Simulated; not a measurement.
# Run report: Yb₃H₂O, single-point calculation

- system: Yb₃H₂O (slab, 6 atoms in the cell)
- method: DFT, PBE, plane waves, PAW, no spin polarisation

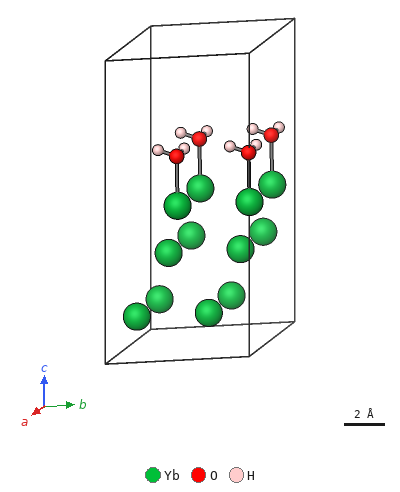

The structure as given in the input (ball-and-stick view of the 2 × 2 repeat of the cell, with the vacuum cut short, seen slightly off an axis). An atom can appear more than once, as a periodic image.

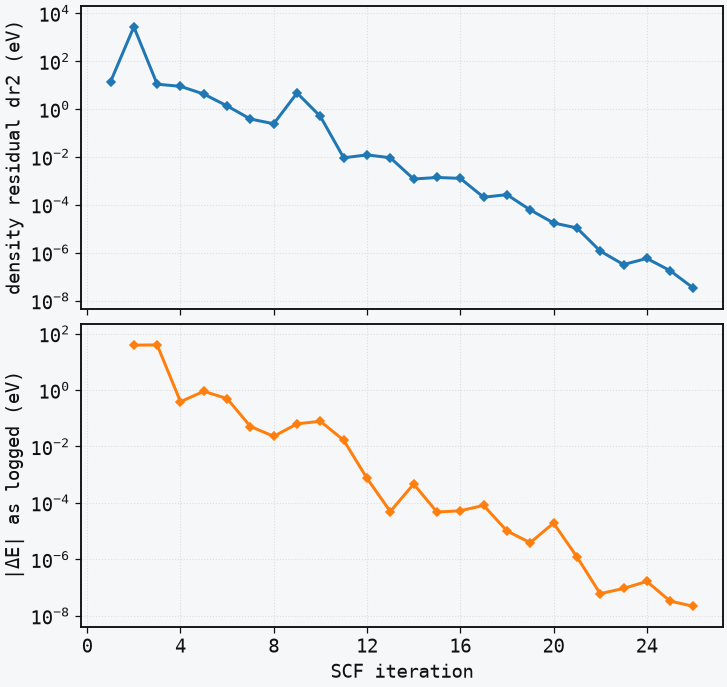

Convergence of the self-consistent field: density residual dr2 and size of the energy change against the SCF iteration. The residual falls unevenly and jumps up by a factor of two or more 2 times on the way down.

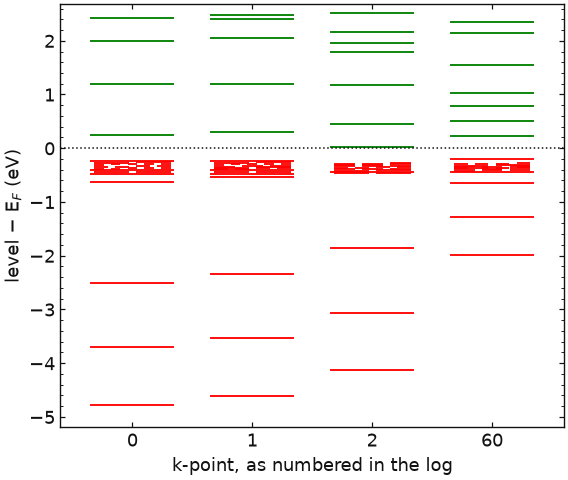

Kohn–Sham levels near the Fermi level (dotted) at the few k-points that the log prints; levels within 0.02 eV of each other stand side by side. The system is metallic on the full mesh.

The input that produced these results follows, with the program's output.

Input file:
```yaml
crystal:
  lattice:
    - [3.6936277499, 0.0, 0.0]
    - [-1.8468138749, 3.1987754635, 0.0]
    - [0.0, 0.0, 25.4116688579]
  atoms:
    - { symbol: Yb, position: [0.6666666667, 0.3333333333, 0.3344920024] }
    - { symbol: Yb, position: [0.334650893, 0.6698065508, 0.4501128685] }
    - { symbol: Yb, position: [0.0005949722, 0.0046603427, 0.5673951846] }
    - { symbol: O, position: [-0.0687190385, -0.0305608, 0.6659980766] }
    - { symbol: H, position: [-0.3182951283, -0.0038456749, 0.6729246155] }
    - { symbol: H, position: [-0.15476345, -0.3169651589, 0.6778668648] }
basis:
  ecutwfc: 420
kpoints:
  mp_grid: { grid: [11, 11, 1] }
hamiltonian:
  xc: pbe
scf:
  occupations: { method: methfessel_paxton, width: 0.01 }
output:
  forces: true
  eigenvalues: true
efield:
  axis: 3
  dipole_correction: true
  ramp_width: 0.04
```

Command:
```bash
dft run input.yaml --threads 4 --pin off --max-ram 10240MiB --backend cpu --events-out ev --progress --plain --runs-dir out
```

Log:
```
Engine: dft, x86_64-unknown-linux-gnu
Pseudopotentials: kind: paw
Pseudopotential: Yb, paw, valence charge 24, recommended cutoff 420 eV (normal), Yb.paw
Pseudopotential: O, paw, valence charge 6, recommended cutoff 420 eV (normal), O.paw
Pseudopotential: H, paw, valence charge 1, recommended cutoff 420 eV (normal), H.paw
Functional definition: PBE
  parameter kappa = 0.804
  parameter beta = 0.06672455060314922
  exchange = pbe_x(kappa = kappa, mu = beta*pi^2/3)
  correlation = pbe_c(beta = beta)
Crystal: 6 atoms, lattice volume = 300.241 Å³
Basis set: ecut = 420 eV, 5893 PW (Γ), exchange–correlation on 50×50×360 points (8 copies of the dense FFT grid, shifted against one another)
Bands: 48, of which v1, the nominal top of the filled ones, is band 40 counted from 1 (39 counted from 0)
Symmetry: 1 space group operations
Space group: P1 (ITA 1), of the structure as read, at distance tolerance 6.7e-5 Å
k-points: 61 of 121 (time reversal used)
Non-local potential: Yb, projectors of the file, l = 0: 3, l = 1: 2, l = 2: 2, l = 3: 3
Non-local potential: O, projectors of the file, l = 0: 2, l = 1: 2, l = 2: 1
Non-local potential: H, projectors of the file, l = 0: 2, l = 1: 1
PAW form: soft (Blöchl's): semilocal exchange-correlation on the pseudo side does not see the compensation charge
PAW one-centre angular grid: Yb, 590 points (default); XC on 64 Gauss nodes
PAW one-centre angular grid: O, 110 points (default); XC on 64 Gauss nodes
PAW one-centre angular grid: H, 110 points (default); XC on 64 Gauss nodes
Initial density: superposition of atomic densities (neutral atoms: chi_scale 0, normalization atom)
Initial wavefunctions: pseudopotential atomic-orbital guess
Functional: x = pbe(κ = 0.804, μ = 0.2195149727645171), c = pbe(β = 0.06672455060314922)
SCF iter   1: F=—  HF=-41986.319089 eV  |F-HF|=—  |Δ(HF+E_count)|=         —  Δρ=4.74e-2  dr2=1.38e1  ethr=3.10e-3  p=0.000 e·Å  D=9.45e-9 V/Å  ΔV_dip=-0.00 eV  dr2_dipole=4.24e-2  V_vac-E_F(+/−)=5.24/5.24 eV  ⟨swp⟩=7.2  Hψ=12543  notcnv=0
efield: sawtooth ramp at fractional position 0.9862 (placed from the atoms, in the widest stretch of the axis that holds none; the zero of the levels goes with the place), width 0.0400; the density the first Hamiltonian is built on has a dipole p = 0.000 e·Å; the dipole correction subtracts the counter field D = 9.45e-9 V/Å, which shifts the + side's vacuum level by -0.00 eV against the − side's; the planar-averaged density in the ramp window peaks in size at 8.4e-7 e/Å³
preconditioner: auto → LDOS  [metal: Δε(μ)=0.003 eV  Ē_g=9.744 eV  σ=0.010 eV  W_gap=0.21  n_scr=58 (ndim 8)  ℏωp=18.4 eV  f_vac=0.528  D(μ)=22.17/eV (n_scr^D=244)  β→1.0]
SCF iter   2: F=—  HF=-42025.459929 eV  |F-HF|=—  |Δ(HF+E_count)|=    3.91e1  S|Δr|=    0.00e0  Δρ=8.00e-1  dr2=2.71e3  ethr=3.10e-3  p=0.312 e·Å  D=1.88e-1 V/Å  ΔV_dip=-4.78 eV  dr2_dipole=1.02e3  V_vac-E_F(+/−)=-4.14/0.64 eV  ⟨swp⟩=20.4  Hψ=38096  notcnv=0  defer=263  recentre
SCF iter   3: F=—  HF=-41985.747106 eV  |F-HF|=—  |Δ(HF+E_count)|=    3.97e1  S|Δr|=    0.00e0  Δρ=4.03e-2  dr2=1.09e1  ethr=3.10e-3  p=0.002 e·Å  D=1.15e-3 V/Å  ΔV_dip=-0.03 eV  dr2_dipole=3.97e-2  V_vac-E_F(+/−)=5.16/5.18 eV  ⟨swp⟩=11.3  Hψ=15708  notcnv=0  defer=119
SCF iter   4: F=—  HF=-41985.361274 eV  |F-HF|=—  |Δ(HF+E_count)|=   3.86e-1  S|Δr|=    0.00e0  Δρ=3.58e-2  dr2=8.89e0  ethr=3.10e-3  p=-0.007 e·Å  D=-4.46e-3 V/Å  ΔV_dip=0.11 eV  dr2_dipole=4.45e-2  V_vac-E_F(+/−)=5.13/5.01 eV  ⟨swp⟩=3.1  Hψ=3816  notcnv=0  defer=113
SCF iter   5: F=—  HF=-41984.461507 eV  |F-HF|=—  |Δ(HF+E_count)|=   9.00e-1  S|Δr|=    0.00e0  Δρ=2.35e-2  dr2=4.23e0  ethr=3.10e-3  p=-0.033 e·Å  D=-2.02e-2 V/Å  ΔV_dip=0.51 eV  dr2_dipole=6.52e-2  V_vac-E_F(+/−)=5.05/4.54 eV  ⟨swp⟩=4.2  Hψ=5911  notcnv=0  defer=125
SCF iter   6: F=—  HF=-41983.964559 eV  |F-HF|=—  |Δ(HF+E_count)|=   4.97e-1  S|Δr|=    0.00e0  Δρ=1.84e-2  dr2=1.35e0  ethr=3.10e-3  p=-0.124 e·Å  D=-7.48e-2 V/Å  ΔV_dip=1.90 eV  dr2_dipole=2.17e-3  V_vac-E_F(+/−)=5.32/3.46 eV  ⟨swp⟩=5.6  Hψ=6366  notcnv=0  defer=130
SCF iter   7: F=—  HF=-41983.913601 eV  |F-HF|=—  |Δ(HF+E_count)|=   5.10e-2  S|Δr|=    0.00e0  Δρ=7.20e-3  dr2=3.83e-1  ethr=1.69e-3  p=-0.103 e·Å  D=-6.20e-2 V/Å  ΔV_dip=1.57 eV  dr2_dipole=1.49e-2  V_vac-E_F(+/−)=5.12/3.57 eV  ⟨swp⟩=3.0  Hψ=3318  notcnv=0  defer=126
SCF iter   8: F=—  HF=-41983.890722 eV  |F-HF|=—  |Δ(HF+E_count)|=   2.29e-2  S|Δr|=    0.00e0  Δρ=7.70e-3  dr2=2.44e-1  ethr=4.79e-4  p=-0.027 e·Å  D=-1.62e-2 V/Å  ΔV_dip=0.41 eV  dr2_dipole=1.95e-2  V_vac-E_F(+/−)=3.54/3.15 eV  ⟨swp⟩=5.5  Hψ=6198  notcnv=0  defer=135
SCF iter   9: F=—  HF=-41983.954126 eV  |F-HF|=—  |Δ(HF+E_count)|=   6.34e-2  S|Δr|=    0.00e0  Δρ=3.23e-2  dr2=4.69e0  ethr=3.05e-4  p=-0.001 e·Å  D=-8.58e-4 V/Å  ΔV_dip=0.02 eV  dr2_dipole=8.28e-1  V_vac-E_F(+/−)=2.82/2.81 eV  ⟨swp⟩=5.4  Hψ=6597  notcnv=0  defer=132  recentre
SCF iter  10: F=—  HF=-41983.875851 eV  |F-HF|=—  |Δ(HF+E_count)|=   7.83e-2  S|Δr|=    0.00e0  Δρ=1.08e-2  dr2=4.93e-1  ethr=3.05e-4  p=-0.015 e·Å  D=-8.87e-3 V/Å  ΔV_dip=0.23 eV  dr2_dipole=1.03e-3  V_vac-E_F(+/−)=3.08/2.87 eV  ⟨swp⟩=4.6  Hψ=5564  notcnv=0  defer=137
SCF iter  11: F=—  HF=-41983.859294 eV  |F-HF|=—  |Δ(HF+E_count)|=   1.66e-2  S|Δr|=    0.00e0  Δρ=1.21e-3  dr2=9.23e-3  ethr=3.05e-4  p=0.016 e·Å  D=9.74e-3 V/Å  ΔV_dip=-0.25 eV  dr2_dipole=1.13e-3  V_vac-E_F(+/−)=2.71/2.97 eV  ⟨swp⟩=4.1  Hψ=3650  notcnv=0  defer=133
SCF iter  12: F=—  HF=-41983.860036 eV  |F-HF|=—  |Δ(HF+E_count)|=   7.42e-4  S|Δr|=    0.00e0  Δρ=1.61e-3  dr2=1.22e-2  ethr=1.15e-5  p=0.020 e·Å  D=1.19e-2 V/Å  ΔV_dip=-0.30 eV  dr2_dipole=1.43e-3  V_vac-E_F(+/−)=2.63/2.93 eV  ⟨swp⟩=4.7  Hψ=6159  notcnv=0  defer=134
SCF iter  13: F=—  HF=-41983.860085 eV  |F-HF|=—  |Δ(HF+E_count)|=   4.94e-5  S|Δr|=    0.00e0  Δρ=1.54e-3  dr2=9.26e-3  ethr=1.15e-5  p=0.025 e·Å  D=1.48e-2 V/Å  ΔV_dip=-0.38 eV  dr2_dipole=2.05e-5  V_vac-E_F(+/−)=2.48/2.85 eV  ⟨swp⟩=5.1  Hψ=4297  notcnv=0  defer=146
SCF iter  14: F=—  HF=-41983.859620 eV  |F-HF|=—  |Δ(HF+E_count)|=   4.66e-4  S|Δr|=    0.00e0  Δρ=3.91e-4  dr2=1.20e-3  ethr=1.15e-5  p=0.020 e·Å  D=1.21e-2 V/Å  ΔV_dip=-0.31 eV  dr2_dipole=1.28e-4  V_vac-E_F(+/−)=2.52/2.83 eV  ⟨swp⟩=4.4  Hψ=3661  notcnv=0  defer=138
SCF iter  15: F=—  HF=-41983.859667 eV  |F-HF|=—  |Δ(HF+E_count)|=   4.74e-5  S|Δr|=    0.00e0  Δρ=4.85e-4  dr2=1.39e-3  ethr=1.50e-6  p=0.017 e·Å  D=1.04e-2 V/Å  ΔV_dip=-0.26 eV  dr2_dipole=2.33e-4  V_vac-E_F(+/−)=2.54/2.80 eV  ⟨swp⟩=3.5  Hψ=4810  notcnv=0  defer=133
SCF iter  16: F=—  HF=-41983.859720 eV  |F-HF|=—  |Δ(HF+E_count)|=   5.25e-5  S|Δr|=    0.00e0  Δρ=5.62e-4  dr2=1.28e-3  ethr=1.50e-6  p=0.017 e·Å  D=1.04e-2 V/Å  ΔV_dip=-0.27 eV  dr2_dipole=7.08e-5  V_vac-E_F(+/−)=2.53/2.80 eV  ⟨swp⟩=2.7  Hψ=3667  notcnv=0  defer=132
SCF iter  17: F=—  HF=-41983.859638 eV  |F-HF|=—  |Δ(HF+E_count)|=   8.13e-5  S|Δr|=    0.00e0  Δρ=1.48e-4  dr2=2.08e-4  ethr=1.50e-6  p=0.018 e·Å  D=1.08e-2 V/Å  ΔV_dip=-0.27 eV  dr2_dipole=2.03e-5  V_vac-E_F(+/−)=2.51/2.78 eV  ⟨swp⟩=2.6  Hψ=3087  notcnv=0  defer=139
SCF iter  18: F=—  HF=-41983.859648 eV  |F-HF|=—  |Δ(HF+E_count)|=   1.01e-5  S|Δr|=    0.00e0  Δρ=2.07e-4  dr2=2.67e-4  ethr=2.60e-7  p=0.017 e·Å  D=1.02e-2 V/Å  ΔV_dip=-0.26 eV  dr2_dipole=3.38e-5  V_vac-E_F(+/−)=2.51/2.77 eV  ⟨swp⟩=2.0  Hψ=3323  notcnv=0  defer=133
SCF iter  19: F=—  HF=-41983.859652 eV  |F-HF|=—  |Δ(HF+E_count)|=   3.88e-6  S|Δr|=    0.00e0  Δρ=8.72e-5  dr2=6.15e-5  ethr=2.60e-7  p=0.015 e·Å  D=9.02e-3 V/Å  ΔV_dip=-0.23 eV  dr2_dipole=1.99e-5  V_vac-E_F(+/−)=2.53/2.76 eV  ⟨swp⟩=2.5  Hψ=3102  notcnv=0  defer=135
SCF iter  20: F=—  HF=-41983.859671 eV  |F-HF|=—  |Δ(HF+E_count)|=   1.92e-5  S|Δr|=    0.00e0  Δρ=6.17e-5  dr2=1.75e-5  ethr=7.69e-8  p=0.015 e·Å  D=8.93e-3 V/Å  ΔV_dip=-0.23 eV  dr2_dipole=3.36e-6  V_vac-E_F(+/−)=2.53/2.76 eV  ⟨swp⟩=2.6  Hψ=4031  notcnv=0  defer=134
SCF iter  21: F=—  HF=-41983.859673 eV  |F-HF|=—  |Δ(HF+E_count)|=   1.23e-6  S|Δr|=    0.00e0  Δρ=4.56e-5  dr2=1.09e-5  ethr=2.19e-8  p=0.015 e·Å  D=9.11e-3 V/Å  ΔV_dip=-0.23 eV  dr2_dipole=8.96e-8  V_vac-E_F(+/−)=2.52/2.76 eV  ⟨swp⟩=2.6  Hψ=3966  notcnv=0  defer=135
SCF iter  22: F=—  HF=-41983.859673 eV  |F-HF|=—  |Δ(HF+E_count)|=   6.05e-8  S|Δr|=    0.00e0  Δρ=1.35e-5  dr2=1.18e-6  ethr=1.36e-8  p=0.015 e·Å  D=9.16e-3 V/Å  ΔV_dip=-0.23 eV  dr2_dipole=4.75e-8  V_vac-E_F(+/−)=2.52/2.76 eV  ⟨swp⟩=1.6  Hψ=2871  notcnv=0  defer=133
SCF iter  23: F=—  HF=-41983.859673 eV  |F-HF|=—  |Δ(HF+E_count)|=   9.24e-8  S|Δr|=    0.00e0  Δρ=7.73e-6  dr2=3.22e-7  ethr=1.48e-9  p=0.015 e·Å  D=9.17e-3 V/Å  ΔV_dip=-0.23 eV  dr2_dipole=2.65e-8  V_vac-E_F(+/−)=2.52/2.76 eV  ⟨swp⟩=2.1  Hψ=3787  notcnv=0  defer=134
SCF iter  24: F=—  HF=-41983.859673 eV  |F-HF|=—  |Δ(HF+E_count)|=   1.64e-7  S|Δr|=    0.00e0  Δρ=1.20e-5  dr2=5.80e-7  ethr=4.03e-10  p=0.015 e·Å  D=9.14e-3 V/Å  ΔV_dip=-0.23 eV  dr2_dipole=5.71e-8  V_vac-E_F(+/−)=2.52/2.76 eV  ⟨swp⟩=2.3  Hψ=4791  notcnv=0  defer=131  recentre
SCF iter  25: F=—  HF=-41983.859673 eV  |F-HF|=—  |Δ(HF+E_count)|=   3.29e-8  S|Δr|=    0.00e0  Δρ=5.93e-6  dr2=1.79e-7  ethr=4.03e-10  p=0.015 e·Å  D=9.15e-3 V/Å  ΔV_dip=-0.23 eV  dr2_dipole=3.07e-8  V_vac-E_F(+/−)=2.52/2.76 eV  ⟨swp⟩=2.1  Hψ=4110  notcnv=0  defer=131
SCF iter  26: F=-41983.859673 eV  HF=-41983.859673 eV  |F-HF|=2.65e-8  |Δ(HF+E_count)|=   2.16e-8  S|Δr|=    0.00e0  Δρ=2.48e-6  dr2=3.32e-8  ethr=1.25e-10  p=0.015 e·Å  D=9.14e-3 V/Å  ΔV_dip=-0.23 eV  dr2_dipole=3.48e-10  V_vac-E_F(+/−)=2.52/2.76 eV  ⟨swp⟩=18.7  Hψ=21857  notcnv=0
SCF 1 converged in 26 iterations: F = -41983.859673 eV  dr2 = 3.32e-8
  greatest PAW one-centre occupation: 0.997 electrons in one spin orbital (limit 2), on the Yb atom at site 1 (counted from 0), in its partial waves of l = 0
SCF converged after 26 iterations
Stability not checked: this state was not tested for a lower state beside it, because cold or Methfessel-Paxton smearing, or corrected tetrahedra, fill the levels in a way that the test cannot read (fill_not_monotonic; see scf.lower_state_search)
Free energy (F): -41983.859673 eV
Harris-Foulkes:  -41983.859673 eV  (|F-HF|=2.65e-8)
Internal energy: -41983.859610 eV  (E = F + TS)
E sigma→0 (E₀):  -41983.859657 eV
Entropy (-TS):   -0.000063 eV (-0.010 meV/atom)
Fermi energy:    2.718106 eV
Dipole field:    D = 0.009163 V/Å  (p = 0.015204 e·Å, saw-weighted, corrected)
Work function:   Φ+ = 2.5232 eV   Φ− = 2.7560 eV
Levels:          The Fermi level and band energies are counted from a zero that moves with the ramp; work functions are not
--- Per-component energies (eV) ---
  E_band       = -649.176929
  E_kinetic    = 1261.514331
  E_local      = -97261.800903  (includes V_loc(G=0)·N_el)
  E_nonlocal   = 1710.322157
  E_hartree    = 47028.980543
  E_xc         = -577.883856
  E_vxc        = -722.273023  (∫ρ·V_xc dr)
  E_paw        = -22226.263317  (= ΣΔE_a)
  E_vpaw       = 304.517373  (= ΣTr[D̂ρ^β])
  E_aug_tail   = 0.000071  (compensation charges beyond the density's cutoff)
  E_efield     = 0.000070  (sawtooth field / dipole correction)
  E_vefield    = 0.628748  (∫n·V_field dr)
  E_ewald      = 28081.271295
  E_smearing   = -0.000063  (= −TS)
  E_closure    = 0.000000  (closes the sum)
  Σ components = -41983.859673   (vs F -41983.859673, Δ=0.00e0)
--- Forces (eV/Å), atoms counted from 1 ---
  atom   1  Yb     0.00033191     0.00401992    -0.00653901
  atom   2  Yb    -0.00172334    -0.00058007     0.01114480
  atom   3  Yb    -0.00058141     0.00092034    -0.00010485
  atom   4  O     -0.01989015    -0.00677194    -0.01012819
  atom   5  H      0.01931724    -0.00044023     0.00149008
  atom   6  H      0.00255282     0.00286331     0.00418296
  max |Σ_I F_I| component: 4.58e-5 eV/Å
--- Band table (eV; the first three rows and the last of 61) ---
  k-point 0: bands = ["-49.0134", "-48.9232", "-48.8341", "-21.6248", "-21.5250", "-21.2769", "-21.2763", "-21.2128", "-21.1878", "-21.1828", "-21.0699", "-21.0686", "-20.7678", "-8.2598", "-5.3040", "-3.4758", "-2.0590", "-0.9882", "0.2109", "2.0935", "2.2382", "2.2709", "2.2796", "2.3076", "2.3329", "2.3334", "2.3461", "2.3468", "2.3477", "2.3698", "2.3709", "2.3814", "2.3844", "2.4107", "2.4191", "2.4204", "2.4212", "2.4243", "2.4353", "2.4545", "2.4733", "2.9691", "3.9162", "4.7229", "5.1451", "5.4364", "5.4483", "5.4592"]
  k-point 1: bands = ["-49.0124", "-48.9223", "-48.8332", "-21.6184", "-21.5213", "-21.3016", "-21.2816", "-21.2236", "-21.1968", "-21.1868", "-21.0909", "-21.0734", "-20.7617", "-8.3010", "-5.3222", "-3.4833", "-1.8927", "-0.8220", "0.3858", "2.1796", "2.2409", "2.2730", "2.2843", "2.3103", "2.3309", "2.3352", "2.3427", "2.3485", "2.3516", "2.3690", "2.3729", "2.3797", "2.3835", "2.4075", "2.4170", "2.4187", "2.4204", "2.4251", "2.4449", "2.4634", "2.4852", "3.0241", "3.9059", "4.7615", "5.1277", "5.1887", "5.4001", "5.5535"]
  k-point 2: bands = ["-49.0099", "-48.9197", "-48.8309", "-21.6016", "-21.5117", "-21.3630", "-21.2958", "-21.2762", "-21.2087", "-21.1905", "-21.1458", "-21.0862", "-20.7453", "-8.4114", "-5.3729", "-3.4945", "-1.4118", "-0.3523", "0.8703", "2.2487", "2.2641", "2.2798", "2.3018", "2.3188", "2.3280", "2.3387", "2.3398", "2.3546", "2.3552", "2.3654", "2.3742", "2.3799", "2.3828", "2.3891", "2.4036", "2.4118", "2.4181", "2.4240", "2.4287", "2.4437", "2.7441", "3.1757", "3.8956", "4.5046", "4.6760", "4.8858", "5.2415", "5.5058"]
  k-point 60: bands = ["-49.0023", "-48.9120", "-48.8236", "-21.5587", "-21.5295", "-21.4805", "-21.4340", "-21.3520", "-21.2880", "-21.2615", "-21.1902", "-21.1374", "-20.7003", "-8.5722", "-5.7800", "-3.4647", "0.7298", "1.4357", "2.0632", "2.2783", "2.3002", "2.3080", "2.3154", "2.3233", "2.3354", "2.3428", "2.3465", "2.3500", "2.3562", "2.3623", "2.3679", "2.3775", "2.3851", "2.3964", "2.4058", "2.4172", "2.4238", "2.4328", "2.4350", "2.5259", "2.9415", "3.2317", "3.4997", "3.7550", "4.2760", "4.8599", "5.0613", "5.4666"]
```

Results in brief:

| quantity | value |
| --- | --- |
| outcome | converged |
| electrons treated | 80 |
| free energy | −41983.8597 eV |
| Fermi energy | 2.718 eV |
| gap on the k-point mesh | none (metallic) |
| largest force (length of the vector) | 0.023 eV/Å |
| hardware | 4 threads of Intel Xeon (Granite Rapids), 32 GiB of memory available, shared host |
| wall time | 29 s (CPU time 1.9 min) |
| peak memory | 0.99 GiB |

Remarks:

Settings chosen away from the usual ones: scf.occupations.method set to methfessel_paxton (from gaussian); scf.occupations.width set to 0.01 (from 0.1); kpoints.mp_grid.grid set to [11, 11, 1] (from [9, 9, 1]).
